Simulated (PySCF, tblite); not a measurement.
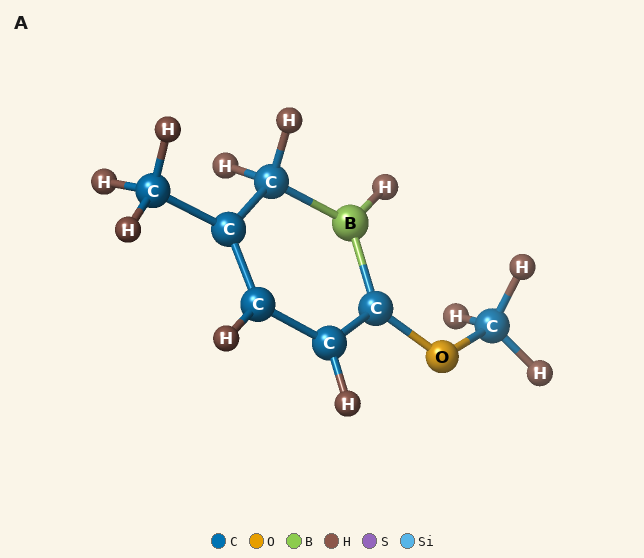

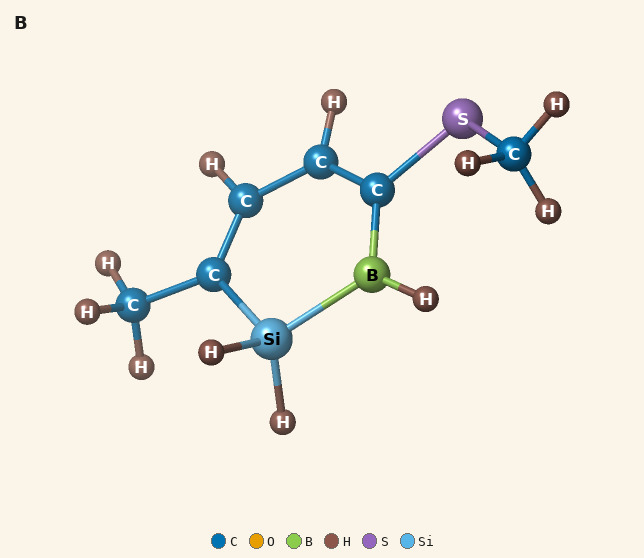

Two related species, optimised with GFN2-xTB; properties computed with PySCF 2.14.0. Both: charge 0, singlet.

> What are A and B?

A is C7H11BO (COC1=CC=C(C)CB1), B is C6H11BSSi (CSC1=CC=C(C)[SiH2]B1).

Compare them. With PBE0/pcSseg-1: dipole moment (D), HOMO–LUMO gap (eV), HOMO energy (Kohn–Sham orbital) (eV), shielding of B (ppm), Hirshfeld charge of B (e), IAO charge of B (e). With GFN2-xTB: mean B–C length (Å), mean B–H length (Å).

```
                            quantity      A      B
                   dipole moment (D)   1.35   1.04
                  HOMO–LUMO gap (eV)   3.98   2.87
HOMO energy (Kohn–Sham orbital) (eV)  −5.81  −5.80
                shielding of B (ppm)   42.9   22.4
           Hirshfeld charge of B (e)   0.10   0.04
                 IAO charge of B (e)   0.03  −0.19
                 mean B–C length (Å)  1.551  1.522
                 mean B–H length (Å)  1.173  1.172
```

Each is one conformer, and GFN2-xTB frequency runs at these geometries show minima.

The geometry is semi-empirical. Around B, Si such bond lengths and angles can be off by a tenth of an ångström or more and by several degrees, and values that hang on the shape move with them.

Wall time of the runs with 20 atoms in the input: PBE0/pcSseg-1 NMR shielding in PySCF (2 runs), 34 to 44 s each. They ran on one thread of Arm Neoverse V2. The hosts were shared with other jobs.
